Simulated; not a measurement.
# Molecular dynamics, with input and output: CH$_{9}$NOSi$_{2}$ (part 1 of 5)

CH$_{9}$NOSi$_{2}$, computed with RKS B3LYP/6-31G*.

It belongs to a series of runs on one base structure; here: dynamics from the highest image of the converged band. Figures and captions count atoms from 1; the log counts them from 0 in places.

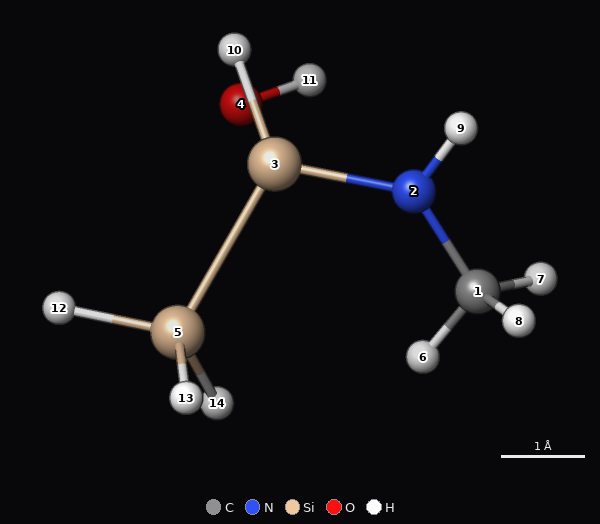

Figure 1. The structure as given in the input (ball-and-stick view, seen at a tilt; atoms are numbered from 1 in the order of the input).

## Input file
```yaml
crystal:
  periodic: [false, false, false]
  atoms:
    - { symbol: C, position_ang: [-1.456355, -0.368409, 1.286873] }
    - { symbol: "N", position_ang: [-0.004017, -0.227415, 1.353037] }
    - { symbol: Si, position_ang: [1.156628, 0.275232, 0.173537] }
    - { symbol: O, position_ang: [1.868714, -1.32168, -0.800498] }
    - { symbol: Si, position_ang: [0.026563, 1.305092, -1.629473] }
    - { symbol: H, position_ang: [-1.805282, -0.119767, 0.281191] }
    - { symbol: H, position_ang: [-1.7766, -1.397536, 1.501743] }
    - { symbol: H, position_ang: [-1.963355, 0.300815, 1.994749] }
    - { symbol: H, position_ang: [0.368581, -0.436746, 2.27311] }
    - { symbol: H, position_ang: [2.547471, -0.5571, 0.018872] }
    - { symbol: H, position_ang: [1.655807, -2.124196, -0.285646] }
    - { symbol: H, position_ang: [1.017894, 1.624538, -2.692721] }
    - { symbol: H, position_ang: [-0.62283, 2.582026, -1.210393] }
    - { symbol: H, position_ang: [-1.026221, 0.435944, -2.235582] }
basis:
  gaussian: { orbitals: "6-31G*" }
hamiltonian:
  xc: b3lyp
md:
  timestep: 0.5
  n_steps: 200
  ensemble: nve
  temperature: 300.0
  initial_velocities: maxwell_boltzmann
  seed: 10793
```

Run as:
```bash
dft run input.yaml --threads 2 --pin off --max-ram 3072MiB --backend cpu --events-out ev --progress --plain --runs-dir out
```

## What the program printed
```
Engine: dft, x86_64-unknown-linux-gnu
Functional definition: B3LYP
  parameter a0 = 0.2
  parameter ax = 0.72
  parameter ac = 0.81
  exchange = (1 - a0 - ax)*slater_x + ax*b88_x + a0*exact_x
  correlation = (1 - ac)*vwn_rpa_c + ac*lyp_c
1115 factors; integrals over basis functions are off by at most 5.9e-4 eV
mean field evaluation 1: about -20464.6167 eV, gradient 7.0e1 eV
mean field evaluation 2: about -20439.3332 eV, gradient 1.3e2 eV
mean field evaluation 4: about -20473.9277 eV, gradient 1.2e1 eV
mean field evaluation 8: about -20474.2550 eV, gradient 7.0e-1 eV
mean field evaluation 16: about -20474.2562 eV, gradient 6.7e-5 eV
mean field -20474.25616016 eV, -752.4150359366 hartree, gradient 6.7e-5 eV, S^2 0.000000; 0 other end points of the search recorded, 0 dependent functions left out
the calculation of the forces begins
reference -20474.25643152 eV, -752.4150459088 hartree; 29, 29 occupied and 72, 72 virtual orbitals, 1115 factors
md step     0: t =     0.00 fs  T =   300.0 K  F+E_penalty+E_count = -20474.25616016 eV  E_kin = 0.465336 eV  conserved = -20473.79082416 eV  (27 SCF iters)
these checks for a lower state are left out or cut short: starts, cluster_reference, orbital_swaps, neighbouring_geometries, increment
1115 factors; integrals over basis functions are off by at most 5.8e-4 eV
mean field -20474.24972831 eV, -752.4147995704 hartree, gradient 2.7e-5 eV, S^2 0.000000; 0 other end points of the search recorded, 0 dependent functions left out
the calculation of the forces begins
reference -20474.24999918 eV, -752.4148095246 hartree; 29, 29 occupied and 72, 72 virtual orbitals, 1115 factors
md step     1: t =     0.50 fs  T =   295.9 K  F+E_penalty+E_count = -20474.24972831 eV  E_kin = 0.459000 eV  conserved = -20473.79072804 eV  (29 SCF iters)
[... from here on the SCF iterations and repeated set-up lines of each step are left out, up to the last step ...]
md step     2: t =     1.00 fs  T =   284.5 K  F+E_penalty+E_count = -20474.23184325 eV  E_kin = 0.441357 eV  conserved = -20473.79048651 eV  (30 SCF iters)
md step     3: t =     1.50 fs  T =   268.2 K  F+E_penalty+E_count = -20474.20626724 eV  E_kin = 0.416086 eV  conserved = -20473.79018130 eV  (30 SCF iters)
md step     4: t =     2.00 fs  T =   250.1 K  F+E_penalty+E_count = -20474.17777697 eV  E_kin = 0.387873 eV  conserved = -20473.78990417 eV  (26 SCF iters)
md step     5: t =     2.50 fs  T =   232.7 K  F+E_penalty+E_count = -20474.15072294 eV  E_kin = 0.360995 eV  conserved = -20473.78972801 eV  (25 SCF iters)
md step     6: t =     3.00 fs  T =   218.0 K  F+E_penalty+E_count = -20474.12788077 eV  E_kin = 0.338195 eV  conserved = -20473.78968611 eV  (25 SCF iters)
md step     7: t =     3.50 fs  T =   206.4 K  F+E_penalty+E_count = -20474.10992065 eV  E_kin = 0.320155 eV  conserved = -20473.78976552 eV  (25 SCF iters)
md step     8: t =     4.00 fs  T =   197.1 K  F+E_penalty+E_count = -20474.09562096 eV  E_kin = 0.305711 eV  conserved = -20473.78990999 eV  (25 SCF iters)
md step     9: t =     4.50 fs  T =   188.7 K  F+E_penalty+E_count = -20474.08274736 eV  E_kin = 0.292706 eV  conserved = -20473.79004125 eV  (30 SCF iters)
md step    10: t =     5.00 fs  T =   180.0 K  F+E_penalty+E_count = -20474.06928323 eV  E_kin = 0.279196 eV  conserved = -20473.79008698 eV  (30 SCF iters)
md step    11: t =     5.50 fs  T =   170.5 K  F+E_penalty+E_count = -20474.05454201 eV  E_kin = 0.264527 eV  conserved = -20473.79001504 eV  (30 SCF iters)
md step    12: t =     6.00 fs  T =   161.0 K  F+E_penalty+E_count = -20474.03963775 eV  E_kin = 0.249781 eV  conserved = -20473.78985641 eV  (25 SCF iters)
md step    13: t =     6.50 fs  T =   153.0 K  F+E_penalty+E_count = -20474.02699395 eV  E_kin = 0.237299 eV  conserved = -20473.78969502 eV  (25 SCF iters)
md step    14: t =     7.00 fs  T =   147.9 K  F+E_penalty+E_count = -20474.01906526 eV  E_kin = 0.229445 eV  conserved = -20473.78961988 eV  (24 SCF iters)
md step    15: t =     7.50 fs  T =   146.6 K  F+E_penalty+E_count = -20474.01698838 eV  E_kin = 0.227319 eV  conserved = -20473.78966942 eV  (25 SCF iters)
md step    16: t =     8.00 fs  T =   148.4 K  F+E_penalty+E_count = -20474.01999888 eV  E_kin = 0.230190 eV  conserved = -20473.78980848 eV  (25 SCF iters)
md step    17: t =     8.50 fs  T =   152.1 K  F+E_penalty+E_count = -20474.02595423 eV  E_kin = 0.235998 eV  conserved = -20473.78995590 eV  (30 SCF iters)
md step    18: t =     9.00 fs  T =   156.4 K  F+E_penalty+E_count = -20474.03255902 eV  E_kin = 0.242521 eV  conserved = -20473.79003755 eV  (30 SCF iters)
md step    19: t =     9.50 fs  T =   160.2 K  F+E_penalty+E_count = -20474.03851731 eV  E_kin = 0.248496 eV  conserved = -20473.79002102 eV  (27 SCF iters)
md step    20: t =    10.00 fs  T =   163.8 K  F+E_penalty+E_count = -20474.04406071 eV  E_kin = 0.254142 eV  conserved = -20473.78991898 eV  (30 SCF iters)
md step    21: t =    10.50 fs  T =   168.3 K  F+E_penalty+E_count = -20474.05077371 eV  E_kin = 0.261002 eV  conserved = -20473.78977173 eV  (30 SCF iters)
md step    22: t =    11.00 fs  T =   174.9 K  F+E_penalty+E_count = -20474.06097285 eV  E_kin = 0.271347 eV  conserved = -20473.78962553 eV  (30 SCF iters)
md step    23: t =    11.50 fs  T =   185.3 K  F+E_penalty+E_count = -20474.07696889 eV  E_kin = 0.287450 eV  conserved = -20473.78951908 eV  (28 SCF iters)
md step    24: t =    12.00 fs  T =   200.5 K  F+E_penalty+E_count = -20474.10044558 eV  E_kin = 0.310970 eV  conserved = -20473.78947568 eV  (28 SCF iters)
md step    25: t =    12.50 fs  T =   220.9 K  F+E_penalty+E_count = -20474.13209184 eV  E_kin = 0.342595 eV  conserved = -20473.78949661 eV  (28 SCF iters)
md step    26: t =    13.00 fs  T =   246.3 K  F+E_penalty+E_count = -20474.17158650 eV  E_kin = 0.382027 eV  conserved = -20473.78955945 eV  (28 SCF iters)
md step    27: t =    13.50 fs  T =   276.2 K  F+E_penalty+E_count = -20474.21799480 eV  E_kin = 0.428380 eV  conserved = -20473.78961492 eV  (28 SCF iters)
md step    28: t =    14.00 fs  T =   310.1 K  F+E_penalty+E_count = -20474.27056102 eV  E_kin = 0.480959 eV  conserved = -20473.78960213 eV  (28 SCF iters)
md step    29: t =    14.50 fs  T =   348.2 K  F+E_penalty+E_count = -20474.32965392 eV  E_kin = 0.540174 eV  conserved = -20473.78947984 eV  (28 SCF iters)
md step    30: t =    15.00 fs  T =   392.1 K  F+E_penalty+E_count = -20474.39739464 eV  E_kin = 0.608138 eV  conserved = -20473.78925702 eV  (31 SCF iters)
md step    31: t =    15.50 fs  T =   443.9 K  F+E_penalty+E_count = -20474.47749672 eV  E_kin = 0.688492 eV  conserved = -20473.78900479 eV  (31 SCF iters)
md step    32: t =    16.00 fs  T =   506.3 K  F+E_penalty+E_count = -20474.57420222 eV  E_kin = 0.785382 eV  conserved = -20473.78882003 eV  (31 SCF iters)
md step    33: t =    16.50 fs  T =   581.5 K  F+E_penalty+E_count = -20474.69082442 eV  E_kin = 0.902051 eV  conserved = -20473.78877382 eV  (30 SCF iters)
md step    34: t =    17.00 fs  T =   670.4 K  F+E_penalty+E_count = -20474.82869381 eV  E_kin = 1.039818 eV  conserved = -20473.78887611 eV  (30 SCF iters)
md step    35: t =    17.50 fs  T =   772.3 K  F+E_penalty+E_count = -20474.98699994 eV  E_kin = 1.197910 eV  conserved = -20473.78908978 eV  (30 SCF iters)
md step    36: t =    18.00 fs  T =   885.8 K  F+E_penalty+E_count = -20475.16333193 eV  E_kin = 1.373958 eV  conserved = -20473.78937430 eV  (27 SCF iters)
md step    37: t =    18.50 fs  T =  1008.7 K  F+E_penalty+E_count = -20475.35429722 eV  E_kin = 1.564581 eV  conserved = -20473.78971633 eV  (27 SCF iters)
md step    38: t =    19.00 fs  T =  1138.3 K  F+E_penalty+E_count = -20475.55573199 eV  E_kin = 1.765600 eV  conserved = -20473.79013195 eV  (29 SCF iters)
md step    39: t =    19.50 fs  T =  1271.2 K  F+E_penalty+E_count = -20475.76244480 eV  E_kin = 1.971795 eV  conserved = -20473.79065023 eV  (27 SCF iters)
md step    40: t =    20.00 fs  T =  1403.2 K  F+E_penalty+E_count = -20475.96777029 eV  E_kin = 2.176485 eV  conserved = -20473.79128522 eV  (27 SCF iters)
md step    41: t =    20.50 fs  T =  1528.8 K  F+E_penalty+E_count = -20476.16335354 eV  E_kin = 2.371339 eV  conserved = -20473.79201416 eV  (26 SCF iters)
md step    42: t =    21.00 fs  T =  1641.9 K  F+E_penalty+E_count = -20476.33949952 eV  E_kin = 2.546736 eV  conserved = -20473.79276369 eV  (26 SCF iters)
md step    43: t =    21.50 fs  T =  1736.0 K  F+E_penalty+E_count = -20476.48622656 eV  E_kin = 2.692800 eV  conserved = -20473.79342611 eV  (26 SCF iters)
md step    44: t =    22.00 fs  T =  1805.8 K  F+E_penalty+E_count = -20476.59483222 eV  E_kin = 2.800950 eV  conserved = -20473.79388194 eV  (26 SCF iters)
md step    45: t =    22.50 fs  T =  1847.4 K  F+E_penalty+E_count = -20476.65956053 eV  E_kin = 2.865513 eV  conserved = -20473.79404724 eV  (27 SCF iters)
md step    46: t =    23.00 fs  T =  1859.9 K  F+E_penalty+E_count = -20476.67880048 eV  E_kin = 2.884904 eV  conserved = -20473.79389611 eV  (26 SCF iters)
md step    47: t =    23.50 fs  T =  1845.1 K  F+E_penalty+E_count = -20476.65542790 eV  E_kin = 2.861954 eV  conserved = -20473.79347433 eV  (26 SCF iters)
md step    48: t =    24.00 fs  T =  1807.2 K  F+E_penalty+E_count = -20476.59609544 eV  E_kin = 2.803201 eV  conserved = -20473.79289423 eV  (27 SCF iters)
md step    49: t =    24.50 fs  T =  1751.8 K  F+E_penalty+E_count = -20476.50957980 eV  E_kin = 2.717284 eV  conserved = -20473.79229551 eV  (27 SCF iters)
md step    50: t =    25.00 fs  T =  1684.5 K  F+E_penalty+E_count = -20476.40472986 eV  E_kin = 2.612936 eV  conserved = -20473.79179397 eV  (27 SCF iters)
md step    51: t =    25.50 fs  T =  1610.0 K  F+E_penalty+E_count = -20476.28879534 eV  E_kin = 2.497359 eV  conserved = -20473.79143625 eV  (27 SCF iters)
md step    52: t =    26.00 fs  T =  1531.5 K  F+E_penalty+E_count = -20476.16676893 eV  E_kin = 2.375570 eV  conserved = -20473.79119857 eV  (26 SCF iters)
md step    53: t =    26.50 fs  T =  1451.1 K  F+E_penalty+E_count = -20476.04178483 eV  E_kin = 2.250765 eV  conserved = -20473.79101969 eV  (26 SCF iters)
md step    54: t =    27.00 fs  T =  1370.1 K  F+E_penalty+E_count = -20475.91607282 eV  E_kin = 2.125226 eV  conserved = -20473.79084715 eV  (26 SCF iters)
md step    55: t =    27.50 fs  T =  1290.1 K  F+E_penalty+E_count = -20475.79180886 eV  E_kin = 2.001150 eV  conserved = -20473.79065857 eV  (26 SCF iters)
md step    56: t =    28.00 fs  T =  1212.7 K  F+E_penalty+E_count = -20475.67148285 eV  E_kin = 1.881018 eV  conserved = -20473.79046504 eV  (26 SCF iters)
md step    57: t =    28.50 fs  T =  1139.5 K  F+E_penalty+E_count = -20475.55773702 eV  E_kin = 1.767439 eV  conserved = -20473.79029839 eV  (27 SCF iters)
md step    58: t =    29.00 fs  T =  1071.9 K  F+E_penalty+E_count = -20475.45287213 eV  E_kin = 1.662679 eV  conserved = -20473.79019320 eV  (26 SCF iters)
md step    59: t =    29.50 fs  T =  1011.0 K  F+E_penalty+E_count = -20475.35829686 eV  E_kin = 1.568125 eV  conserved = -20473.79017171 eV  (27 SCF iters)
md step    60: t =    30.00 fs  T =   956.7 K  F+E_penalty+E_count = -20475.27416885 eV  E_kin = 1.483936 eV  conserved = -20473.79023265 eV  (28 SCF iters)
md step    61: t =    30.50 fs  T =   908.4 K  F+E_penalty+E_count = -20475.19940564 eV  E_kin = 1.409057 eV  conserved = -20473.79034823 eV  (26 SCF iters)
md step    62: t =    31.00 fs  T =   865.0 K  F+E_penalty+E_count = -20475.13213039 eV  E_kin = 1.341664 eV  conserved = -20473.79046672 eV  (27 SCF iters)
md step    63: t =    31.50 fs  T =   825.2 K  F+E_penalty+E_count = -20475.07048770 eV  E_kin = 1.279961 eV  conserved = -20473.79052696 eV  (27 SCF iters)
md step    64: t =    32.00 fs  T =   788.5 K  F+E_penalty+E_count = -20475.01358567 eV  E_kin = 1.223099 eV  conserved = -20473.79048659 eV  (28 SCF iters)
md step    65: t =    32.50 fs  T =   755.4 K  F+E_penalty+E_count = -20474.96214273 eV  E_kin = 1.171794 eV  conserved = -20473.79034916 eV  (28 SCF iters)
md step    66: t =    33.00 fs  T =   727.4 K  F+E_penalty+E_count = -20474.91841017 eV  E_kin = 1.128232 eV  conserved = -20473.79017779 eV  (27 SCF iters)
md step    67: t =    33.50 fs  T =   706.0 K  F+E_penalty+E_count = -20474.88520534 eV  E_kin = 1.095132 eV  conserved = -20473.79007329 eV  (28 SCF iters)
md step    68: t =    34.00 fs  T =   692.6 K  F+E_penalty+E_count = -20474.86439776 eV  E_kin = 1.074270 eV  conserved = -20473.79012798 eV  (27 SCF iters)
md step    69: t =    34.50 fs  T =   686.7 K  F+E_penalty+E_count = -20474.85553761 eV  E_kin = 1.065146 eV  conserved = -20473.79039211 eV  (26 SCF iters)
md step    70: t =    35.00 fs  T =   686.1 K  F+E_penalty+E_count = -20474.85515034 eV  E_kin = 1.064276 eV  conserved = -20473.79087429 eV  (27 SCF iters)
md step    71: t =    35.50 fs  T =   686.7 K  F+E_penalty+E_count = -20474.85671806 eV  E_kin = 1.065155 eV  conserved = -20473.79156308 eV  (27 SCF iters)
md step    72: t =    36.00 fs  T =   682.5 K  F+E_penalty+E_count = -20474.85106596 eV  E_kin = 1.058636 eV  conserved = -20473.79242989 eV  (27 SCF iters)
md step    73: t =    36.50 fs  T =   666.4 K  F+E_penalty+E_count = -20474.82712712 eV  E_kin = 1.033744 eV  conserved = -20473.79338334 eV  (29 SCF iters)
md step    74: t =    37.00 fs  T =   631.5 K  F+E_penalty+E_count = -20474.77373722 eV  E_kin = 0.979561 eV  conserved = -20473.79417620 eV  (27 SCF iters)
md step    75: t =    37.50 fs  T =   573.4 K  F+E_penalty+E_count = -20474.68373390 eV  E_kin = 0.889419 eV  conserved = -20473.79431461 eV  (27 SCF iters)
md step    76: t =    38.00 fs  T =   495.3 K  F+E_penalty+E_count = -20474.56139192 eV  E_kin = 0.768269 eV  conserved = -20473.79312278 eV  (27 SCF iters)
md step    77: t =    38.50 fs  T =   413.5 K  F+E_penalty+E_count = -20474.43163873 eV  E_kin = 0.641426 eV  conserved = -20473.79021305 eV  (27 SCF iters)
md step    78: t =    39.00 fs  T =   359.4 K  F+E_penalty+E_count = -20474.34380592 eV  E_kin = 0.557473 eV  conserved = -20473.78633273 eV  (28 SCF iters)
md step    79: t =    39.50 fs  T =   370.6 K  F+E_penalty+E_count = -20474.35853091 eV  E_kin = 0.574867 eV  conserved = -20473.78366420 eV  (30 SCF iters)
md step    80: t =    40.00 fs  T =   471.4 K  F+E_penalty+E_count = -20474.51557976 eV  E_kin = 0.731197 eV  conserved = -20473.78438271 eV  (28 SCF iters)
md step    81: t =    40.50 fs  T =   654.6 K  F+E_penalty+E_count = -20474.80379304 eV  E_kin = 1.015358 eV  conserved = -20473.78843552 eV  (29 SCF iters)
md step    82: t =    41.00 fs  T =   882.7 K  F+E_penalty+E_count = -20475.16259628 eV  E_kin = 1.369137 eV  conserved = -20473.79345890 eV  (29 SCF iters)
md step    83: t =    41.50 fs  T =  1107.8 K  F+E_penalty+E_count = -20475.51542741 eV  E_kin = 1.718382 eV  conserved = -20473.79704501 eV  (29 SCF iters)
md step    84: t =    42.00 fs  T =  1293.4 K  F+E_penalty+E_count = -20475.80462269 eV  E_kin = 2.006232 eV  conserved = -20473.79839053 eV  (29 SCF iters)
md step    85: t =    42.50 fs  T =  1422.5 K  F+E_penalty+E_count = -20476.00451778 eV  E_kin = 2.206494 eV  conserved = -20473.79802386 eV  (29 SCF iters)
md step    86: t =    43.00 fs  T =  1494.7 K  F+E_penalty+E_count = -20476.11520482 eV  E_kin = 2.318390 eV  conserved = -20473.79681532 eV  (29 SCF iters)
md step    87: t =    43.50 fs  T =  1518.3 K  F+E_penalty+E_count = -20476.15040999 eV  E_kin = 2.355017 eV  conserved = -20473.79539332 eV  (28 SCF iters)
md step    88: t =    44.00 fs  T =  1504.8 K  F+E_penalty+E_count = -20476.12818960 eV  E_kin = 2.334118 eV  conserved = -20473.79407182 eV  (29 SCF iters)
md step    89: t =    44.50 fs  T =  1465.4 K  F+E_penalty+E_count = -20476.06601833 eV  E_kin = 2.273050 eV  conserved = -20473.79296820 eV  (28 SCF iters)
md step    90: t =    45.00 fs  T =  1409.7 K  F+E_penalty+E_count = -20475.97877961 eV  E_kin = 2.186669 eV  conserved = -20473.79211044 eV  (26 SCF iters)
md step    91: t =    45.50 fs  T =  1345.3 K  F+E_penalty+E_count = -20475.87815619 eV  E_kin = 2.086675 eV  conserved = -20473.79148156 eV  (26 SCF iters)
md step    92: t =    46.00 fs  T =  1277.6 K  F+E_penalty+E_count = -20475.77272801 eV  E_kin = 1.981689 eV  conserved = -20473.79103857 eV  (27 SCF iters)
md step    93: t =    46.50 fs  T =  1210.6 K  F+E_penalty+E_count = -20475.66849411 eV  E_kin = 1.877766 eV  conserved = -20473.79072799 eV  (26 SCF iters)
md step    94: t =    47.00 fs  T =  1147.0 K  F+E_penalty+E_count = -20475.56958999 eV  E_kin = 1.779088 eV  conserved = -20473.79050156 eV  (27 SCF iters)
md step    95: t =    47.50 fs  T =  1088.7 K  F+E_penalty+E_count = -20475.47896289 eV  E_kin = 1.688636 eV  conserved = -20473.79032642 eV  (26 SCF iters)
md step    96: t =    48.00 fs  T =  1037.1 K  F+E_penalty+E_count = -20475.39885205 eV  E_kin = 1.608669 eV  conserved = -20473.79018328 eV  (26 SCF iters)
md step    97: t =    48.50 fs  T =   993.5 K  F+E_penalty+E_count = -20475.33108167 eV  E_kin = 1.541021 eV  conserved = -20473.79006032 eV  (26 SCF iters)
md step    98: t =    49.00 fs  T =   958.9 K  F+E_penalty+E_count = -20475.27725663 eV  E_kin = 1.487311 eV  conserved = -20473.78994580 eV  (27 SCF iters)
md step    99: t =    49.50 fs  T =   934.2 K  F+E_penalty+E_count = -20475.23892237 eV  E_kin = 1.449085 eV  conserved = -20473.78983779 eV  (27 SCF iters)
md step   100: t =    50.00 fs  T =   920.5 K  F+E_penalty+E_count = -20475.21758800 eV  E_kin = 1.427838 eV  conserved = -20473.78975023 eV  (27 SCF iters)
md step   101: t =    50.50 fs  T =   918.5 K  F+E_penalty+E_count = -20475.21447759 eV  E_kin = 1.424759 eV  conserved = -20473.78971867 eV  (27 SCF iters)
md step   102: t =    51.00 fs  T =   928.5 K  F+E_penalty+E_count = -20475.22998227 eV  E_kin = 1.440203 eV  conserved = -20473.78977965 eV  (27 SCF iters)
md step   103: t =    51.50 fs  T =   949.8 K  F+E_penalty+E_count = -20475.26312529 eV  E_kin = 1.473186 eV  conserved = -20473.78993937 eV  (28 SCF iters)
md step   104: t =    52.00 fs  T =   980.8 K  F+E_penalty+E_count = -20475.31151915 eV  E_kin = 1.521368 eV  conserved = -20473.79015146 eV  (26 SCF iters)
md step   105: t =    52.50 fs  T =  1019.7 K  F+E_penalty+E_count = -20475.37206367 eV  E_kin = 1.581718 eV  conserved = -20473.79034594 eV  (26 SCF iters)
md step   106: t =    53.00 fs  T =  1064.7 K  F+E_penalty+E_count = -20475.44201533 eV  E_kin = 1.651543 eV  conserved = -20473.79047215 eV  (27 SCF iters)
md step   107: t =    53.50 fs  T =  1114.8 K  F+E_penalty+E_count = -20475.51975534 eV  E_kin = 1.729221 eV  conserved = -20473.79053402 eV  (26 SCF iters)
md step   108: t =    54.00 fs  T =  1169.6 K  F+E_penalty+E_count = -20475.60477057 eV  E_kin = 1.814187 eV  conserved = -20473.79058321 eV  (26 SCF iters)
md step   109: t =    54.50 fs  T =  1228.9 K  F+E_penalty+E_count = -20475.69689441 eV  E_kin = 1.906196 eV  conserved = -20473.79069865 eV  (26 SCF iters)
```

Time and hardware: the B3LYP/6-31G* dynamics run behind this (14 atoms in its input) needed 8.9 min on 2 threads of AMD EPYC 7B13 (Zen 3), with a peak memory of 0.26 GiB. The host was shared with other jobs. The program was a development build.
